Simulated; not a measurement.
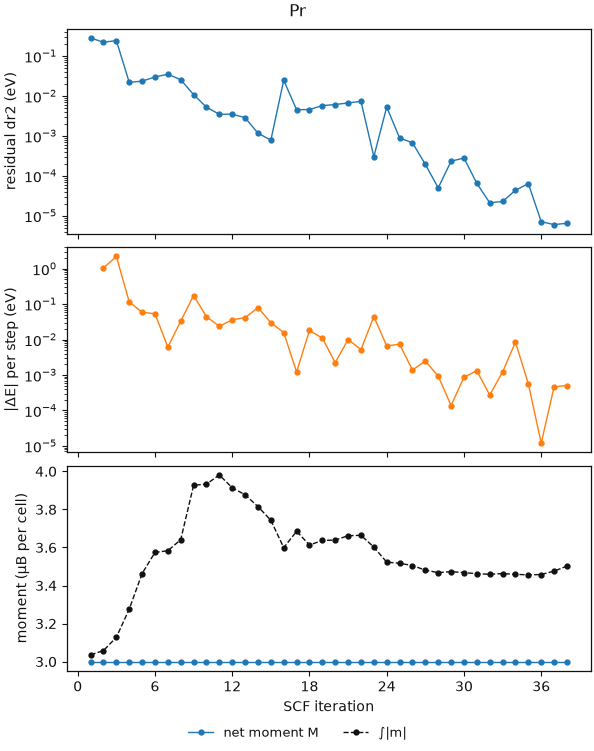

The plot shows the SCF iterations of a calculation: density residual dr2, step-to-step change of the Harris–Foulkes energy, magnetic moments. dr2 is the charge part; the magnetisation has a residual of its own.

Pr atom; DFT, r2SCAN, plane waves (500 eV) with PAW, scalar-relativistic; 1×1×1 k-mesh, Fermi–Dirac smearing of 0.01 eV, collinear spins.

Q: How did this run end?

A: It was still iterating, at step 38, when the time limit ended it. The residual comes down slowly and unevenly, and has reached only 6 × 10⁻⁶ when the run stops. After iteration 33 the program gave up density mixing and went on by direct minimisation of the free energy.

Q: Read the residual at the first and at the last step drawn.

A: It starts near 0.3 and ends near 6 × 10⁻⁶ eV.

Q: How do the moments develop?

A: The net moment stays at 3.0 μB per cell, though in an unconverged run this needn't be final.

Cost: the run behind this was stopped at its time limit after 20 min of wall time on 4 threads of Intel Xeon Platinum 8259CL (Skylake/Cascade Lake). The host was shared, and the program was a development build.
